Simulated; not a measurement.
Nudged elastic band, with input and output: C2H4BCl

The run: nudged elastic band of C2H4BCl, SMILES BC=CCl. Method and program: RHF/def2-SVP.

It belongs to a series of runs on one base structure; here: band between the two ends. Figures and captions count atoms from 1; the log counts them from 0 in places.

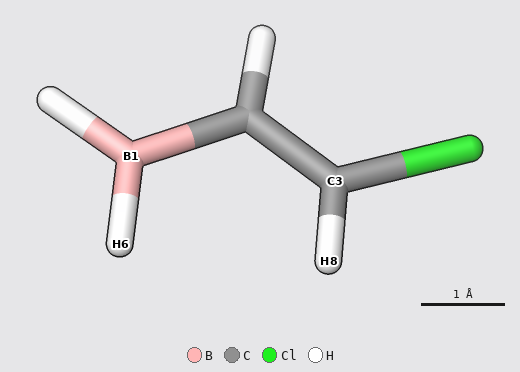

The structure as given in the input (stick view, seen at a tilt; atoms are numbered from 1 in the order of the input). Bond lengths as drawn: B–C 1.55 Å, B–H 1.20 Å, C–C 1.33 Å, C–Cl 1.73 Å and C–H 1.08 Å.

### Input
```yaml
crystal:
  periodic: [false, false, false]
  atoms:
    - { symbol: B, position_ang: [0.014981, 1.36665, -0.083599] }
    - { symbol: C, position_ang: [0.274495, -0.123273, -0.43692] }
    - { symbol: C, position_ang: [-0.196305, -1.076209, 0.362778] }
    - { symbol: Cl, position_ang: [0.017969, -2.767944, 0.091245] }
    - { symbol: H, position_ang: [0.425525, 2.250296, -0.78264] }
    - { symbol: H, position_ang: [-0.607168, 1.640452, 0.906312] }
    - { symbol: H, position_ang: [0.830201, -0.421175, -1.318945] }
    - { symbol: H, position_ang: [-0.759697, -0.868796, 1.261778] }
basis:
  gaussian: { orbitals: def2-SVP }
hamiltonian:
  xc: hf
neb:
  order_check: false
  images: 9
  f_tol: 0.05
  max_iterations: 60
  initial_path: idpp
  final_atoms:
    - { symbol: B, position_ang: [-0.04135057, 1.34681233, 0.00872207] }
    - { symbol: C, position_ang: [0.29222284, -0.10142275, -0.46717869] }
    - { symbol: C, position_ang: [-0.04973569, -1.23839348, 0.13349398] }
    - { symbol: Cl, position_ang: [-0.95429241, -1.37961851, 1.59987121] }
    - { symbol: H, position_ang: [0.33925488, 2.27940555, -0.64312256] }
    - { symbol: H, position_ang: [-0.66736537, 1.54767001, 1.00698974] }
    - { symbol: H, position_ang: [0.86219073, -0.2440039, -1.38045012] }
    - { symbol: H, position_ang: [0.21907659, -2.21044826, -0.25831663] }
```

Machine: 1 thread of Intel Xeon @ 2.50GHz (Skylake/Cascade Lake), 189 GiB of memory available, shared host.

Command:
```bash
dft run input.yaml --threads 1 --pin off --max-ram 2048MiB --backend cpu --events-out ev --progress --plain --runs-dir out
```

### What the program printed
```
Engine: dft, x86_64-unknown-linux-gnu
Functional definition: HF
  exchange = exact_x
  correlation = 0
890 factors; integrals over basis functions are off by at most 2.7e-4 eV
mean field evaluation 1: about -15290.3290 eV, gradient 2.5e1 eV
mean field evaluation 2: about -15290.4453 eV, gradient 2.5e1 eV
mean field evaluation 4: about -15292.4250 eV, gradient 3.2e0 eV
mean field evaluation 8: about -15292.4754 eV, gradient 1.3e-1 eV
mean field -15292.47547072 eV, -561.9881079366 hartree, gradient 1.5e-5 eV, S^2 0.000000; 0 other end points of the search recorded, 0 dependent functions left out
the calculation of the forces begins
reference -15292.47547072 eV, -561.9881079366 hartree; 19, 19 occupied and 61, 61 virtual orbitals, 890 factors
891 factors; integrals over basis functions are off by at most 7.1e-4 eV
mean field evaluation 16: about -15292.3142 eV, gradient 3.2e0 eV
mean field -15292.36519228 eV, -561.9840552788 hartree, gradient 1.7e-5 eV, S^2 0.000000; 0 other end points of the search recorded, 0 dependent functions left out
[... from here on the field's lines of each further geometry are left out, up to the last ...]
NEB iter   1: max|band force component| = 3.461e0 eV/Å  barrier→ = 3.2125 eV  barrier← = 3.1023 eV  Δτ_max = 0.1983 Å  (467 SCF iters)
NEB iter   2: max|band force component| = 1.438e0 eV/Å  barrier→ = 3.0648 eV  barrier← = 2.9545 eV  Δτ_max = 0.0912 Å  (335 SCF iters)
NEB iter   3: max|band force component| = 5.817e-1 eV/Å  barrier→ = 3.0276 eV  barrier← = 2.9173 eV  Δτ_max = 0.0617 Å  (341 SCF iters)
NEB iter   4: max|band force component| = 1.292e0 eV/Å  barrier→ = 2.9968 eV  barrier← = 2.8865 eV  Δτ_max = 0.0304 Å  (332 SCF iters)
NEB iter   5: max|band force component| = 6.897e-1 eV/Å  barrier→ = 2.9872 eV  barrier← = 2.8770 eV  Δτ_max = 0.0304 Å  (330 SCF iters)
NEB iter   6: max|band force component| = 8.687e-1 eV/Å  barrier→ = 2.9899 eV  barrier← = 2.8797 eV  CI = image 5  Δτ_max = 0.0608 Å  (299 SCF iters)
NEB iter   7: max|band force component| = 2.265e-1 eV/Å  barrier→ = 3.0705 eV  barrier← = 2.9602 eV  CI = image 5  Δτ_max = 0.0252 Å  (336 SCF iters)
NEB iter   8: max|band force component| = 1.407e-1 eV/Å  barrier→ = 3.0655 eV  barrier← = 2.9552 eV  CI = image 5  Δτ_max = 0.0205 Å  (290 SCF iters)
NEB iter   9: max|band force component| = 9.245e-2 eV/Å  barrier→ = 3.0624 eV  barrier← = 2.9521 eV  CI = image 5  Δτ_max = 0.0509 Å  (297 SCF iters)
NEB iter  10: max|band force component| = 1.363e-1 eV/Å  barrier→ = 3.0596 eV  barrier← = 2.9493 eV  CI = image 5  Δτ_max = 0.0173 Å  (344 SCF iters)
NEB iter  11: max|band force component| = 1.489e-1 eV/Å  barrier→ = 3.0593 eV  barrier← = 2.9490 eV  CI = image 5  Δτ_max = 0.0086 Å  (286 SCF iters)
NEB iter  12: max|band force component| = 8.273e-2 eV/Å  barrier→ = 3.0586 eV  barrier← = 2.9483 eV  CI = image 5  Δτ_max = 0.0086 Å  (277 SCF iters)
NEB iter  13: max|band force component| = 6.785e-2 eV/Å  barrier→ = 3.0581 eV  barrier← = 2.9478 eV  CI = image 5  Δτ_max = 0.0086 Å  (278 SCF iters)
NEB iter  14: max|band force component| = 5.433e-2 eV/Å  barrier→ = 3.0577 eV  barrier← = 2.9474 eV  CI = image 5  Δτ_max = 0.0058 Å  (279 SCF iters)
NEB iter  15: max|band force component| = 3.367e-2 eV/Å  barrier→ = 3.0575 eV  barrier← = 2.9473 eV  CI = image 5  Δτ_max = 0.0041 Å  (270 SCF iters)
the calculation of the forces begins
reference -15292.29963466 eV, -561.9816460807 hartree; 19, 19 occupied and 61, 61 virtual orbitals, 891 factors
890 factors; integrals over basis functions are off by at most 4.9e-4 eV
mean field evaluation 1152: about -15284.9847 eV, gradient 3.2e0 eV
mean field -15289.41800681 eV, -561.8757482105 hartree, gradient 1.3e-5 eV, S^2 0.000000; 1 other end points of the search recorded, 0 dependent functions left out
the calculation of the forces begins
reference -15289.41800681 eV, -561.8757482105 hartree; 19, 19 occupied and 61, 61 virtual orbitals, 890 factors
NEB iter  16: max|band force component| = 2.324e-2 eV/Å  barrier→ = 3.0575 eV  barrier← = 2.9472 eV  CI = image 5  Δτ_max = 0.0000 Å  (397 SCF iters)
```

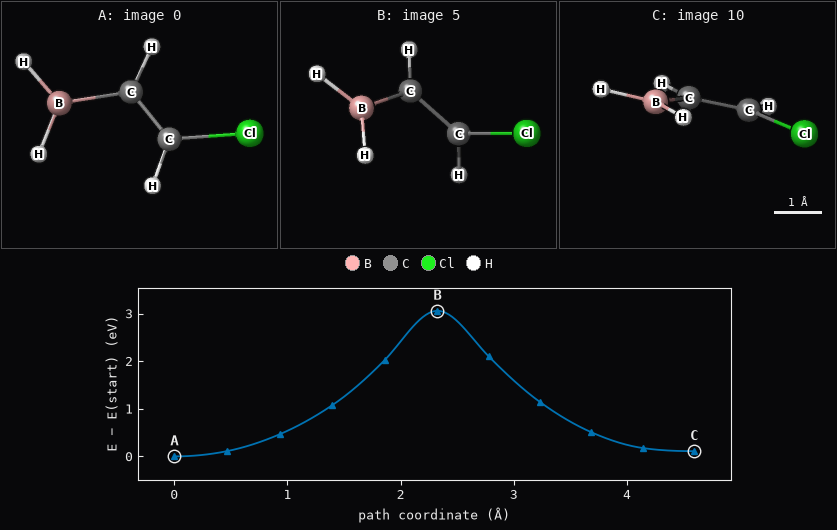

Images of the last band (counted from 0; ball-and-stick, seen at a tilt) above the energy along the path; the line is a cubic interpolation that uses the forces. The highest image is number 5, 3.057 eV above the start and 2.947 eV above the end (the climbing image); the end lies 0.110 eV above the start. The path is 4.59 Å long. The band converged in 16 iterations.

```
Total energy: -15289.41800681 eV, -561.8757482105 hartree
Atom 0 at     0.321065     1.236856    -0.026465 Å, force    -0.003511     0.000385     0.003195 eV/Å
Atom 1 at     0.068576    -0.098957    -0.629342 Å, force    -0.005651    -0.015086    -0.006920 eV/Å
Atom 2 at    -0.439560    -1.042854     0.239007 Å, force     0.001665     0.015560    -0.003632 eV/Å
Atom 3 at     0.474504    -2.122096     1.194296 Å, force     0.002683    -0.005053     0.002687 eV/Å
Atom 4 at     0.738486     2.125822    -0.721718 Å, force     0.000958    -0.000086     0.000718 eV/Å
Atom 5 at     0.109152     1.452018     1.144871 Å, force     0.000070    -0.000734    -0.000587 eV/Å
Atom 6 at     0.222001    -0.347162    -1.675504 Å, force     0.002644     0.003733     0.003285 eV/Å
Atom 7 at    -1.494223    -1.203625     0.474864 Å, force     0.001141     0.001280     0.001252 eV/Å
Dipole moment:    -0.389839    -0.764879     0.142931 e Å
this run last wrote the band of iteration 16 to [file]; this run last wrote the band within `neb.f_tol` of iteration 15 to [file]
```

### The last band as extended XYZ (Å, eV, eV/Å)
```
8
Properties=species:S:1:pos:R:3:forces:R:3 image=0 energy=-15292.47547
B     0.0150    1.3666   -0.0836    0.0001   0.0034   0.0011
C     0.2745   -0.1233   -0.4369    0.0033  -0.0002  -0.0059
C    -0.1963   -1.0762    0.3628   -0.0001   0.0002   0.0030
Cl    0.0180   -2.7679    0.0912   -0.0002  -0.0003   0.0000
H     0.4255    2.2503   -0.7826   -0.0006  -0.0011   0.0004
H    -0.6072    1.6405    0.9063   -0.0004  -0.0007   0.0004
H     0.8302   -0.4212   -1.3189   -0.0007  -0.0006   0.0003
H    -0.7597   -0.8688    1.2618   -0.0016  -0.0007   0.0007
8
Properties=species:S:1:pos:R:3:forces:R:3 image=1 energy=-15292.36506
B     0.0227    1.3497   -0.0876   -0.0104   0.0229  -0.0117
C     0.1398   -0.1282   -0.5364    0.1126  -0.0075   0.0810
C    -0.2599   -1.0609    0.3253    0.0621  -0.0066   0.0459
Cl    0.2335   -2.7125    0.2862   -0.2078  -0.1266  -0.2052
H     0.5713    2.2221   -0.6993   -0.0471   0.0385  -0.0309
H    -0.5125    1.6031    0.9565   -0.1752   0.0642  -0.0945
H     0.7223   -0.4254   -1.4010    0.0743  -0.0348   0.0605
H    -0.9171   -0.8481    1.1564    0.1913   0.0499   0.1549
8
Properties=species:S:1:pos:R:3:forces:R:3 image=2 energy=-15292.01165
B     0.0403    1.3271   -0.0824   -0.0633   0.0446  -0.0500
C     0.0343   -0.1270   -0.6090    0.1569  -0.0254   0.1068
C    -0.3260   -1.0501    0.2853    0.0919   0.0038   0.0856
Cl    0.4061   -2.5955    0.4928   -0.3003  -0.3328  -0.4726
H     0.6366    2.1777   -0.6808   -0.0352   0.0409  -0.0316
H    -0.3408    1.5525    1.0336   -0.3847   0.1382  -0.1629
H     0.6544   -0.4047   -1.4540    0.1856  -0.1003   0.1485
H    -1.1050   -0.8799    1.0144    0.3491   0.2310   0.3763
8
Properties=species:S:1:pos:R:3:forces:R:3 image=3 energy=-15291.40166
B     0.0830    1.3049   -0.0690   -0.2434   0.0680  -0.1229
C    -0.0363   -0.1213   -0.6558    0.0092  -0.0776   0.0257
C    -0.3786   -1.0474    0.2534    0.0557   0.0362   0.0862
Cl    0.5106   -2.4447    0.7270   -0.2286  -0.5604  -0.7912
H     0.6798    2.1468   -0.6822    0.0171  -0.0299  -0.0256
H    -0.1547    1.5013    1.0940   -0.5087   0.1693  -0.1953
H     0.5724   -0.3776   -1.5159    0.5023  -0.1487   0.3278
H    -1.2762   -0.9620    0.8485    0.3964   0.5431   0.6952
8
Properties=species:S:1:pos:R:3:forces:R:3 image=4 energy=-15290.45065
B     0.1732    1.2823   -0.0478   -0.6572   0.1958  -0.1986
C    -0.0389   -0.1069   -0.6622   -0.5731  -0.0984  -0.1877
C    -0.4108   -1.0492    0.2406    0.0202   0.0332   0.0737
Cl    0.5317   -2.2846    0.9767    0.0043  -0.8322  -0.9913
H     0.7140    2.1359   -0.6967    0.1669  -0.0946   0.0093
H     0.0079    1.4669    1.1323   -0.4304   0.1397  -0.1773
H     0.4320   -0.3608   -1.6021    1.1763  -0.2278   0.4227
H    -1.4091   -1.0836    0.6593    0.2929   0.8843   1.0492
8
Properties=species:S:1:pos:R:3:forces:R:3 image=5 energy=-15289.41801
B     0.3211    1.2369   -0.0265   -0.0035   0.0004   0.0032
C     0.0686   -0.0990   -0.6293   -0.0057  -0.0151  -0.0069
C    -0.4396   -1.0429    0.2390    0.0017   0.0156  -0.0036
Cl    0.4745   -2.1221    1.1943    0.0027  -0.0051   0.0027
H     0.7385    2.1258   -0.7217    0.0010  -0.0001   0.0007
H     0.1092    1.4520    1.1449    0.0001  -0.0007  -0.0006
H     0.2220   -0.3472   -1.6755    0.0026   0.0037   0.0033
H    -1.4942   -1.2036    0.4749    0.0011   0.0013   0.0013
8
Properties=species:S:1:pos:R:3:forces:R:3 image=6 energy=-15290.37702
B     0.4771    1.2122   -0.0174    0.6654  -0.0890   0.1468
C     0.1352   -0.1573   -0.5910    0.3301  -0.2501   0.1795
C    -0.4750   -1.0547    0.2268   -0.0202  -0.1523  -0.1365
Cl    0.3755   -1.9675    1.4041   -0.1212   0.8123   0.9120
H     0.7893    2.1004   -0.7606   -0.0956   0.0465  -0.0440
H     0.2101    1.4623    1.1294    0.4040  -0.0601   0.0572
H     0.0142   -0.2802   -1.6643   -1.2073   0.5776  -0.0075
H    -1.5264   -1.3152    0.2731    0.0448  -0.8848  -1.1074
8
Properties=species:S:1:pos:R:3:forces:R:3 image=7 energy=-15291.33589
B     0.5838    1.1867   -0.0250    0.2636  -0.0304   0.0311
C     0.1071   -0.1748   -0.5725   -0.1346  -0.0038   0.0520
C    -0.5036   -1.0727    0.2150    0.0344  -0.1475  -0.0906
Cl    0.2228   -1.7773    1.6061   -0.2322   0.6569   0.5842
H     0.8942    2.0553   -0.7913    0.0844  -0.0050  -0.0012
H     0.3493    1.4621    1.1196    0.4417  -0.0699   0.0733
H    -0.1496   -0.2204   -1.6284   -0.7322   0.3810   0.1079
H    -1.5040   -1.4590    0.0765    0.2748  -0.7813  -0.7567
8
Properties=species:S:1:pos:R:3:forces:R:3 image=8 energy=-15291.96925
B     0.6523    1.1684   -0.0348    0.0562   0.0136   0.0069
C     0.0220   -0.1500   -0.5567   -0.2178   0.0994   0.0244
C    -0.5477   -1.0812    0.2074   -0.0010  -0.0684  -0.0502
Cl    0.0185   -1.5725    1.7601   -0.2160   0.3931   0.2448
H     1.0438    1.9907   -0.8140    0.1223  -0.0198   0.0105
H     0.5143    1.4573    1.1189    0.3269  -0.0472   0.0642
H    -0.2700   -0.1839   -1.6028   -0.3680   0.1717   0.0515
H    -1.4333   -1.6288   -0.0781    0.2974  -0.5425  -0.3521
8
Properties=species:S:1:pos:R:3:forces:R:3 image=9 energy=-15292.29963
B     0.6940    1.1534   -0.0397   -0.0054   0.0126   0.0050
C    -0.0881   -0.0973   -0.5437   -0.1070   0.0608   0.0059
C    -0.6023   -1.0705    0.2025   -0.0084  -0.0130  -0.0129
Cl   -0.2300   -1.3715    1.8628   -0.1131   0.1327   0.0542
H     1.1952    1.9011   -0.8322    0.0395  -0.0187   0.0018
H     0.7028    1.4313    1.1231    0.1452  -0.0317   0.0247
H    -0.3576   -0.1577   -1.5941   -0.1155   0.0535   0.0099
H    -1.3141   -1.7887   -0.1787    0.1647  -0.1962  -0.0887
8
Properties=species:S:1:pos:R:3:forces:R:3 image=10 energy=-15292.36519
B     0.0390    1.3415   -0.1209   -0.0013   0.0035  -0.0007
C     0.2855   -0.1631   -0.4537   -0.0003  -0.0033   0.0013
C    -0.1234   -1.2147    0.2516   -0.0015  -0.0038   0.0046
Cl   -1.0341   -1.1602    1.7199    0.0043  -0.0009  -0.0080
H     0.4742    2.1828   -0.8573    0.0002  -0.0005   0.0004
H    -0.5735    1.6743    0.8501    0.0007   0.0010   0.0003
H     0.8455   -0.4264   -1.3460    0.0000   0.0010  -0.0005
H     0.0868   -2.2341   -0.0436   -0.0019   0.0030   0.0026
```

### Summary

| quantity | value |
| --- | --- |
| outcome | converged |
| highest image above the start | 3.058 eV |
| highest image above the end | 2.947 eV |
| wall time | 7.4 min |
| peak memory | 0.17 GiB |

### Remarks

Whether the highest image is a saddle point, and of what order, was not checked.
